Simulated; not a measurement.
## Molecular dynamics of CH7BFNO (part 1 of 5)

System: CH7BFNO.
Method: RKS r2SCAN-D4/6-31G*.

It belongs to a series of runs on one base structure; here: dynamics from the highest image of the converged band. Figures and captions count atoms from 1; the log counts them from 0 in places.

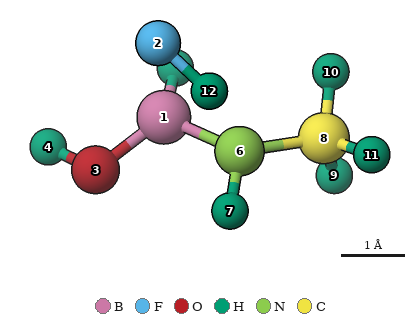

The input geometry (ball-and-stick view, seen at a tilt; atoms are numbered from 1 in the order of the input).

Input file
```yaml
crystal:
  periodic: [false, false, false]
  atoms:
    - { symbol: B, position_ang: [0.136081, 0.352993, -0.140595] }
    - { symbol: F, position_ang: [-0.458619, 0.035547, 1.642453] }
    - { symbol: O, position_ang: [1.301429, -0.354209, -0.316711] }
    - { symbol: H, position_ang: [1.122762, -1.239463, -0.658747] }
    - { symbol: H, position_ang: [-0.87476, 0.140473, -0.749906] }
    - { symbol: "N", position_ang: [0.374368, 1.753184, 0.39482] }
    - { symbol: H, position_ang: [1.365931, 1.986526, 0.419504] }
    - { symbol: C, position_ang: [-0.460706, 2.859954, -0.079717] }
    - { symbol: H, position_ang: [-0.251002, 3.114324, -1.127] }
    - { symbol: H, position_ang: [-1.510366, 2.562362, -0.001374] }
    - { symbol: H, position_ang: [-0.305563, 3.749945, 0.539643] }
    - { symbol: H, position_ang: [-0.068754, 1.069063, 1.459728] }
basis:
  gaussian: { orbitals: "6-31G*" }
hamiltonian:
  xc: r2scan
  dispersion: d4
md:
  timestep: 0.5
  n_steps: 182
  ensemble: nve
  temperature: 300.0
  initial_velocities: maxwell_boltzmann
  seed: 7247
```

Command:
```bash
dft run input.yaml --threads 2 --pin off --max-ram 3072MiB --backend cpu --events-out ev --progress --plain --runs-dir out
```

The program's output
```
Engine: dft, aarch64-unknown-linux-gnu
Functional definition: r2SCAN
  parameter k0 = 0.174
  parameter k1 = 0.065
  parameter a1 = 4.9479
  exchange = r2scan_x(k0 = k0, k1 = k1, a1 = a1)
  correlation = r2scan_c
1071 factors; their error is unknown
mean field evaluation 1: about -8070.7231 eV, gradient 6.5e1 eV
mean field evaluation 2: about -8061.7102 eV, gradient 9.4e1 eV
mean field evaluation 4: about -8078.5061 eV, gradient 4.1e0 eV
mean field evaluation 8: about -8078.5423 eV, gradient 1.8e-1 eV
mean field evaluation 16: about -8078.4745 eV, gradient 1.9e-4 eV
mean field -8078.47450017 eV, -296.8784620944 hartree, gradient 7.2e-6 eV, S^2 0.000000; 0 other end points of the search recorded, 0 dependent functions left out
the calculation of the forces begins
reference -8078.47450641 eV, -296.8784623240 hartree; 21, 21 occupied and 68, 68 virtual orbitals, 1071 factors
md step     0: t =     0.00 fs  T =   300.0 K  F+E_penalty+E_count = -8078.52116810 eV  E_kin = 0.387780 eV  conserved = -8078.13338810 eV  (29 SCF iters)
these checks for a lower state are left out or cut short: starts, cluster_reference, orbital_swaps, neighbouring_geometries, increment
1071 factors; their error is unknown
mean field -8078.46578826 eV, -296.8781419378 hartree, gradient 2.0e-5 eV, S^2 0.000000; 0 other end points of the search recorded, 0 dependent functions left out
the calculation of the forces begins
reference -8078.46579453 eV, -296.8781421683 hartree; 21, 21 occupied and 68, 68 virtual orbitals, 1071 factors
md step     1: t =     0.50 fs  T =   293.4 K  F+E_penalty+E_count = -8078.51244760 eV  E_kin = 0.379211 eV  conserved = -8078.13323616 eV  (32 SCF iters)
[... from here on the SCF iterations and repeated set-up lines of each step are left out, up to the last step ...]
md step     2: t =     1.00 fs  T =   275.1 K  F+E_penalty+E_count = -8078.48850373 eV  E_kin = 0.355627 eV  conserved = -8078.13287649 eV  (32 SCF iters)
md step     3: t =     1.50 fs  T =   249.5 K  F+E_penalty+E_count = -8078.45489896 eV  E_kin = 0.322459 eV  conserved = -8078.13243947 eV  (32 SCF iters)
md step     4: t =     2.00 fs  T =   221.6 K  F+E_penalty+E_count = -8078.41847344 eV  E_kin = 0.286424 eV  conserved = -8078.13204897 eV  (31 SCF iters)
md step     5: t =     2.50 fs  T =   196.2 K  F+E_penalty+E_count = -8078.38539249 eV  E_kin = 0.253602 eV  conserved = -8078.13179045 eV  (32 SCF iters)
md step     6: t =     3.00 fs  T =   176.4 K  F+E_penalty+E_count = -8078.35976834 eV  E_kin = 0.228069 eV  conserved = -8078.13169946 eV  (32 SCF iters)
md step     7: t =     3.50 fs  T =   163.5 K  F+E_penalty+E_count = -8078.34307387 eV  E_kin = 0.211311 eV  conserved = -8078.13176243 eV  (32 SCF iters)
md step     8: t =     4.00 fs  T =   156.6 K  F+E_penalty+E_count = -8078.33434224 eV  E_kin = 0.202414 eV  conserved = -8078.13192863 eV  (31 SCF iters)
md step     9: t =     4.50 fs  T =   153.8 K  F+E_penalty+E_count = -8078.33096984 eV  E_kin = 0.198841 eV  conserved = -8078.13212911 eV  (32 SCF iters)
md step    10: t =     5.00 fs  T =   152.8 K  F+E_penalty+E_count = -8078.32981604 eV  E_kin = 0.197516 eV  conserved = -8078.13230027 eV  (32 SCF iters)
md step    11: t =     5.50 fs  T =   151.5 K  F+E_penalty+E_count = -8078.32822681 eV  E_kin = 0.195824 eV  conserved = -8078.13240307 eV  (31 SCF iters)
md step    12: t =     6.00 fs  T =   148.7 K  F+E_penalty+E_count = -8078.32467644 eV  E_kin = 0.192250 eV  conserved = -8078.13242689 eV  (32 SCF iters)
md step    13: t =     6.50 fs  T =   144.3 K  F+E_penalty+E_count = -8078.31895653 eV  E_kin = 0.186580 eV  conserved = -8078.13237644 eV  (31 SCF iters)
md step    14: t =     7.00 fs  T =   139.1 K  F+E_penalty+E_count = -8078.31211162 eV  E_kin = 0.179858 eV  conserved = -8078.13225319 eV  (30 SCF iters)
md step    15: t =     7.50 fs  T =   134.8 K  F+E_penalty+E_count = -8078.30635503 eV  E_kin = 0.174289 eV  conserved = -8078.13206635 eV  (32 SCF iters)
md step    16: t =     8.00 fs  T =   133.8 K  F+E_penalty+E_count = -8078.30481935 eV  E_kin = 0.172952 eV  conserved = -8078.13186746 eV  (32 SCF iters)
md step    17: t =     8.50 fs  T =   138.4 K  F+E_penalty+E_count = -8078.31068418 eV  E_kin = 0.178925 eV  conserved = -8078.13175950 eV  (32 SCF iters)
md step    18: t =     9.00 fs  T =   149.9 K  F+E_penalty+E_count = -8078.32561177 eV  E_kin = 0.193772 eV  conserved = -8078.13183934 eV  (30 SCF iters)
md step    19: t =     9.50 fs  T =   167.3 K  F+E_penalty+E_count = -8078.34834410 eV  E_kin = 0.216232 eV  conserved = -8078.13211233 eV  (32 SCF iters)
md step    20: t =    10.00 fs  T =   187.4 K  F+E_penalty+E_count = -8078.37465195 eV  E_kin = 0.242179 eV  conserved = -8078.13247267 eV  (32 SCF iters)
md step    21: t =    10.50 fs  T =   205.9 K  F+E_penalty+E_count = -8078.39891162 eV  E_kin = 0.266139 eV  conserved = -8078.13277252 eV  (30 SCF iters)
md step    22: t =    11.00 fs  T =   219.3 K  F+E_penalty+E_count = -8078.41631943 eV  E_kin = 0.283405 eV  conserved = -8078.13291399 eV  (32 SCF iters)
md step    23: t =    11.50 fs  T =   225.5 K  F+E_penalty+E_count = -8078.42441758 eV  E_kin = 0.291531 eV  conserved = -8078.13288621 eV  (31 SCF iters)
md step    24: t =    12.00 fs  T =   224.8 K  F+E_penalty+E_count = -8078.42335140 eV  E_kin = 0.290612 eV  conserved = -8078.13273934 eV  (30 SCF iters)
md step    25: t =    12.50 fs  T =   218.7 K  F+E_penalty+E_count = -8078.41518757 eV  E_kin = 0.282651 eV  conserved = -8078.13253684 eV  (32 SCF iters)
md step    26: t =    13.00 fs  T =   209.4 K  F+E_penalty+E_count = -8078.40297455 eV  E_kin = 0.270650 eV  conserved = -8078.13232470 eV  (32 SCF iters)
md step    27: t =    13.50 fs  T =   199.5 K  F+E_penalty+E_count = -8078.39001953 eV  E_kin = 0.257892 eV  conserved = -8078.13212754 eV  (32 SCF iters)
md step    28: t =    14.00 fs  T =   191.5 K  F+E_penalty+E_count = -8078.37944967 eV  E_kin = 0.247484 eV  conserved = -8078.13196610 eV  (32 SCF iters)
md step    29: t =    14.50 fs  T =   187.2 K  F+E_penalty+E_count = -8078.37382039 eV  E_kin = 0.241945 eV  conserved = -8078.13187533 eV  (32 SCF iters)
md step    30: t =    15.00 fs  T =   187.7 K  F+E_penalty+E_count = -8078.37453489 eV  E_kin = 0.242635 eV  conserved = -8078.13190024 eV  (31 SCF iters)
md step    31: t =    15.50 fs  T =   192.7 K  F+E_penalty+E_count = -8078.38115763 eV  E_kin = 0.249091 eV  conserved = -8078.13206632 eV  (32 SCF iters)
md step    32: t =    16.00 fs  T =   200.2 K  F+E_penalty+E_count = -8078.39107534 eV  E_kin = 0.258732 eV  conserved = -8078.13234363 eV  (32 SCF iters)
md step    33: t =    16.50 fs  T =   206.9 K  F+E_penalty+E_count = -8078.40001735 eV  E_kin = 0.267379 eV  conserved = -8078.13263869 eV  (31 SCF iters)
md step    34: t =    17.00 fs  T =   209.4 K  F+E_penalty+E_count = -8078.40353773 eV  E_kin = 0.270714 eV  conserved = -8078.13282415 eV  (31 SCF iters)
md step    35: t =    17.50 fs  T =   205.9 K  F+E_penalty+E_count = -8078.39899021 eV  E_kin = 0.266199 eV  conserved = -8078.13279102 eV  (32 SCF iters)
md step    36: t =    18.00 fs  T =   197.0 K  F+E_penalty+E_count = -8078.38717429 eV  E_kin = 0.254671 eV  conserved = -8078.13250372 eV  (31 SCF iters)
md step    37: t =    18.50 fs  T =   186.3 K  F+E_penalty+E_count = -8078.37280160 eV  E_kin = 0.240761 eV  conserved = -8078.13204029 eV  (32 SCF iters)
md step    38: t =    19.00 fs  T =   179.2 K  F+E_penalty+E_count = -8078.36318993 eV  E_kin = 0.231596 eV  conserved = -8078.13159352 eV  (30 SCF iters)
md step    39: t =    19.50 fs  T =   180.9 K  F+E_penalty+E_count = -8078.36525858 eV  E_kin = 0.233863 eV  conserved = -8078.13139538 eV  (32 SCF iters)
md step    40: t =    20.00 fs  T =   193.7 K  F+E_penalty+E_count = -8078.38202126 eV  E_kin = 0.250439 eV  conserved = -8078.13158195 eV  (31 SCF iters)
md step    41: t =    20.50 fs  T =   215.4 K  F+E_penalty+E_count = -8078.41058120 eV  E_kin = 0.278487 eV  conserved = -8078.13209408 eV  (30 SCF iters)
md step    42: t =    21.00 fs  T =   240.1 K  F+E_penalty+E_count = -8078.44303859 eV  E_kin = 0.310330 eV  conserved = -8078.13270886 eV  (30 SCF iters)
md step    43: t =    21.50 fs  T =   260.5 K  F+E_penalty+E_count = -8078.46985302 eV  E_kin = 0.336680 eV  conserved = -8078.13317279 eV  (31 SCF iters)
md step    44: t =    22.00 fs  T =   271.1 K  F+E_penalty+E_count = -8078.48372298 eV  E_kin = 0.350397 eV  conserved = -8078.13332560 eV  (29 SCF iters)
md step    45: t =    22.50 fs  T =   270.0 K  F+E_penalty+E_count = -8078.48211554 eV  E_kin = 0.348970 eV  conserved = -8078.13314520 eV  (28 SCF iters)
md step    46: t =    23.00 fs  T =   259.1 K  F+E_penalty+E_count = -8078.46769383 eV  E_kin = 0.334969 eV  conserved = -8078.13272493 eV  (30 SCF iters)
md step    47: t =    23.50 fs  T =   243.5 K  F+E_penalty+E_count = -8078.44691542 eV  E_kin = 0.314691 eV  conserved = -8078.13222432 eV  (31 SCF iters)
md step    48: t =    24.00 fs  T =   228.8 K  F+E_penalty+E_count = -8078.42755541 eV  E_kin = 0.295745 eV  conserved = -8078.13181025 eV  (29 SCF iters)
md step    49: t =    24.50 fs  T =   220.1 K  F+E_penalty+E_count = -8078.41609996 eV  E_kin = 0.284504 eV  conserved = -8078.13159611 eV  (31 SCF iters)
md step    50: t =    25.00 fs  T =   220.0 K  F+E_penalty+E_count = -8078.41595499 eV  E_kin = 0.284349 eV  conserved = -8078.13160592 eV  (32 SCF iters)
md step    51: t =    25.50 fs  T =   228.4 K  F+E_penalty+E_count = -8078.42702623 eV  E_kin = 0.295242 eV  conserved = -8078.13178394 eV  (31 SCF iters)
md step    52: t =    26.00 fs  T =   243.3 K  F+E_penalty+E_count = -8078.44653878 eV  E_kin = 0.314498 eV  conserved = -8078.13204065 eV  (31 SCF iters)
md step    53: t =    26.50 fs  T =   261.6 K  F+E_penalty+E_count = -8078.47041574 eV  E_kin = 0.338115 eV  conserved = -8078.13230049 eV  (31 SCF iters)
md step    54: t =    27.00 fs  T =   280.0 K  F+E_penalty+E_count = -8078.49449485 eV  E_kin = 0.361974 eV  conserved = -8078.13252113 eV  (31 SCF iters)
md step    55: t =    27.50 fs  T =   296.0 K  F+E_penalty+E_count = -8078.51526583 eV  E_kin = 0.382583 eV  conserved = -8078.13268258 eV  (31 SCF iters)
md step    56: t =    28.00 fs  T =   307.5 K  F+E_penalty+E_count = -8078.53026780 eV  E_kin = 0.397506 eV  conserved = -8078.13276153 eV  (32 SCF iters)
md step    57: t =    28.50 fs  T =   313.9 K  F+E_penalty+E_count = -8078.53848507 eV  E_kin = 0.405764 eV  conserved = -8078.13272125 eV  (31 SCF iters)
md step    58: t =    29.00 fs  T =   315.9 K  F+E_penalty+E_count = -8078.54087906 eV  E_kin = 0.408348 eV  conserved = -8078.13253060 eV  (29 SCF iters)
md step    59: t =    29.50 fs  T =   316.1 K  F+E_penalty+E_count = -8078.54075537 eV  E_kin = 0.408544 eV  conserved = -8078.13221161 eV  (31 SCF iters)
md step    60: t =    30.00 fs  T =   318.3 K  F+E_penalty+E_count = -8078.54329509 eV  E_kin = 0.411419 eV  conserved = -8078.13187564 eV  (31 SCF iters)
md step    61: t =    30.50 fs  T =   326.5 K  F+E_penalty+E_count = -8078.55377447 eV  E_kin = 0.422079 eV  conserved = -8078.13169580 eV  (32 SCF iters)
md step    62: t =    31.00 fs  T =   342.8 K  F+E_penalty+E_count = -8078.57495782 eV  E_kin = 0.443158 eV  conserved = -8078.13179968 eV  (31 SCF iters)
md step    63: t =    31.50 fs  T =   366.0 K  F+E_penalty+E_count = -8078.60522749 eV  E_kin = 0.473059 eV  conserved = -8078.13216807 eV  (32 SCF iters)
md step    64: t =    32.00 fs  T =   391.6 K  F+E_penalty+E_count = -8078.63888048 eV  E_kin = 0.506238 eV  conserved = -8078.13264292 eV  (32 SCF iters)
md step    65: t =    32.50 fs  T =   414.2 K  F+E_penalty+E_count = -8078.66847560 eV  E_kin = 0.535440 eV  conserved = -8078.13303604 eV  (31 SCF iters)
md step    66: t =    33.00 fs  T =   429.0 K  F+E_penalty+E_count = -8078.68770032 eV  E_kin = 0.554475 eV  conserved = -8078.13322551 eV  (32 SCF iters)
md step    67: t =    33.50 fs  T =   433.4 K  F+E_penalty+E_count = -8078.69333028 eV  E_kin = 0.560155 eV  conserved = -8078.13317490 eV  (31 SCF iters)
md step    68: t =    34.00 fs  T =   427.8 K  F+E_penalty+E_count = -8078.68589753 eV  E_kin = 0.552985 eV  conserved = -8078.13291215 eV  (32 SCF iters)
md step    69: t =    34.50 fs  T =   415.3 K  F+E_penalty+E_count = -8078.66930166 eV  E_kin = 0.536785 eV  conserved = -8078.13251685 eV  (31 SCF iters)
md step    70: t =    35.00 fs  T =   400.3 K  F+E_penalty+E_count = -8078.64957126 eV  E_kin = 0.517464 eV  conserved = -8078.13210718 eV  (32 SCF iters)
md step    71: t =    35.50 fs  T =   387.8 K  F+E_penalty+E_count = -8078.63302205 eV  E_kin = 0.501219 eV  conserved = -8078.13180344 eV  (32 SCF iters)
md step    72: t =    36.00 fs  T =   381.2 K  F+E_penalty+E_count = -8078.62438607 eV  E_kin = 0.492708 eV  conserved = -8078.13167846 eV  (32 SCF iters)
md step    73: t =    36.50 fs  T =   382.1 K  F+E_penalty+E_count = -8078.62564900 eV  E_kin = 0.493914 eV  conserved = -8078.13173467 eV  (32 SCF iters)
md step    74: t =    37.00 fs  T =   389.9 K  F+E_penalty+E_count = -8078.63595397 eV  E_kin = 0.504030 eV  conserved = -8078.13192373 eV  (32 SCF iters)
md step    75: t =    37.50 fs  T =   402.4 K  F+E_penalty+E_count = -8078.65230934 eV  E_kin = 0.520124 eV  conserved = -8078.13218490 eV  (31 SCF iters)
md step    76: t =    38.00 fs  T =   416.3 K  F+E_penalty+E_count = -8078.67055782 eV  E_kin = 0.538094 eV  conserved = -8078.13246419 eV  (31 SCF iters)
md step    77: t =    38.50 fs  T =   428.3 K  F+E_penalty+E_count = -8078.68630101 eV  E_kin = 0.553595 eV  conserved = -8078.13270650 eV  (30 SCF iters)
md step    78: t =    39.00 fs  T =   435.6 K  F+E_penalty+E_count = -8078.69585073 eV  E_kin = 0.563009 eV  conserved = -8078.13284135 eV  (32 SCF iters)
md step    79: t =    39.50 fs  T =   436.8 K  F+E_penalty+E_count = -8078.69736404 eV  E_kin = 0.564573 eV  conserved = -8078.13279127 eV  (32 SCF iters)
md step    80: t =    40.00 fs  T =   432.8 K  F+E_penalty+E_count = -8078.69198106 eV  E_kin = 0.559462 eV  conserved = -8078.13251919 eV  (32 SCF iters)
md step    81: t =    40.50 fs  T =   427.2 K  F+E_penalty+E_count = -8078.68424817 eV  E_kin = 0.552154 eV  conserved = -8078.13209388 eV  (32 SCF iters)
md step    82: t =    41.00 fs  T =   424.9 K  F+E_penalty+E_count = -8078.68091111 eV  E_kin = 0.549199 eV  conserved = -8078.13171163 eV  (32 SCF iters)
md step    83: t =    41.50 fs  T =   430.3 K  F+E_penalty+E_count = -8078.68786127 eV  E_kin = 0.556248 eV  conserved = -8078.13161295 eV  (32 SCF iters)
md step    84: t =    42.00 fs  T =   444.6 K  F+E_penalty+E_count = -8078.70656049 eV  E_kin = 0.574647 eV  conserved = -8078.13191347 eV  (31 SCF iters)
md step    85: t =    42.50 fs  T =   464.1 K  F+E_penalty+E_count = -8078.73239259 eV  E_kin = 0.599900 eV  conserved = -8078.13249229 eV  (32 SCF iters)
md step    86: t =    43.00 fs  T =   482.3 K  F+E_penalty+E_count = -8078.75651400 eV  E_kin = 0.623460 eV  conserved = -8078.13305394 eV  (32 SCF iters)
md step    87: t =    43.50 fs  T =   492.8 K  F+E_penalty+E_count = -8078.77027258 eV  E_kin = 0.636951 eV  conserved = -8078.13332112 eV  (32 SCF iters)
md step    88: t =    44.00 fs  T =   492.2 K  F+E_penalty+E_count = -8078.76939004 eV  E_kin = 0.636192 eV  conserved = -8078.13319804 eV  (32 SCF iters)
md step    89: t =    44.50 fs  T =   481.7 K  F+E_penalty+E_count = -8078.75547891 eV  E_kin = 0.622682 eV  conserved = -8078.13279692 eV  (32 SCF iters)
md step    90: t =    45.00 fs  T =   465.8 K  F+E_penalty+E_count = -8078.73443685 eV  E_kin = 0.602096 eV  conserved = -8078.13234067 eV  (30 SCF iters)
md step    91: t =    45.50 fs  T =   449.6 K  F+E_penalty+E_count = -8078.71313048 eV  E_kin = 0.581108 eV  conserved = -8078.13202232 eV  (30 SCF iters)
md step    92: t =    46.00 fs  T =   436.8 K  F+E_penalty+E_count = -8078.69645938 eV  E_kin = 0.564548 eV  conserved = -8078.13191144 eV  (31 SCF iters)
md step    93: t =    46.50 fs  T =   428.8 K  F+E_penalty+E_count = -8078.68622391 eV  E_kin = 0.554268 eV  conserved = -8078.13195589 eV  (31 SCF iters)
md step    94: t =    47.00 fs  T =   425.3 K  F+E_penalty+E_count = -8078.68182141 eV  E_kin = 0.549766 eV  conserved = -8078.13205514 eV  (32 SCF iters)
md step    95: t =    47.50 fs  T =   425.2 K  F+E_penalty+E_count = -8078.68173344 eV  E_kin = 0.549600 eV  conserved = -8078.13213297 eV  (32 SCF iters)
md step    96: t =    48.00 fs  T =   427.5 K  F+E_penalty+E_count = -8078.68471517 eV  E_kin = 0.552549 eV  conserved = -8078.13216591 eV  (30 SCF iters)
md step    97: t =    48.50 fs  T =   431.7 K  F+E_penalty+E_count = -8078.69020945 eV  E_kin = 0.558034 eV  conserved = -8078.13217524 eV  (31 SCF iters)
md step    98: t =    49.00 fs  T =   437.8 K  F+E_penalty+E_count = -8078.69806207 eV  E_kin = 0.565856 eV  conserved = -8078.13220580 eV  (32 SCF iters)
md step    99: t =    49.50 fs  T =   445.3 K  F+E_penalty+E_count = -8078.70785447 eV  E_kin = 0.575554 eV  conserved = -8078.13230020 eV  (32 SCF iters)
md step   100: t =    50.00 fs  T =   453.2 K  F+E_penalty+E_count = -8078.71827774 eV  E_kin = 0.585814 eV  conserved = -8078.13246334 eV  (31 SCF iters)
md step   101: t =    50.50 fs  T =   459.9 K  F+E_penalty+E_count = -8078.72707755 eV  E_kin = 0.594441 eV  conserved = -8078.13263689 eV  (31 SCF iters)
md step   102: t =    51.00 fs  T =   463.6 K  F+E_penalty+E_count = -8078.73193184 eV  E_kin = 0.599216 eV  conserved = -8078.13271596 eV  (30 SCF iters)
md step   103: t =    51.50 fs  T =   463.7 K  F+E_penalty+E_count = -8078.73196943 eV  E_kin = 0.599345 eV  conserved = -8078.13262421 eV  (32 SCF iters)
md step   104: t =    52.00 fs  T =   461.4 K  F+E_penalty+E_count = -8078.72882335 eV  E_kin = 0.596428 eV  conserved = -8078.13239531 eV  (31 SCF iters)
md step   105: t =    52.50 fs  T =   459.5 K  F+E_penalty+E_count = -8078.72607421 eV  E_kin = 0.593902 eV  conserved = -8078.13217186 eV  (32 SCF iters)
md step   106: t =    53.00 fs  T =   460.3 K  F+E_penalty+E_count = -8078.72714432 eV  E_kin = 0.595046 eV  conserved = -8078.13209802 eV  (31 SCF iters)
md step   107: t =    53.50 fs  T =   464.9 K  F+E_penalty+E_count = -8078.73316310 eV  E_kin = 0.600951 eV  conserved = -8078.13221166 eV  (30 SCF iters)
md step   108: t =    54.00 fs  T =   471.8 K  F+E_penalty+E_count = -8078.74234280 eV  E_kin = 0.609900 eV  conserved = -8078.13244280 eV  (30 SCF iters)
md step   109: t =    54.50 fs  T =   478.3 K  F+E_penalty+E_count = -8078.75094316 eV  E_kin = 0.618250 eV  conserved = -8078.13269362 eV  (31 SCF iters)
md step   110: t =    55.00 fs  T =   481.1 K  F+E_penalty+E_count = -8078.75475645 eV  E_kin = 0.621864 eV  conserved = -8078.13289211 eV  (31 SCF iters)
md step   111: t =    55.50 fs  T =   477.6 K  F+E_penalty+E_count = -8078.75031969 eV  E_kin = 0.617332 eV  conserved = -8078.13298729 eV  (32 SCF iters)
```

The r2SCAN-D4/6-31G* dynamics run behind this (12 atoms in its input) took 8 min of wall time on 2 threads of Arm Neoverse V2, with a peak memory of 0.14 GiB. The host was shared with other jobs. The program was a development build.
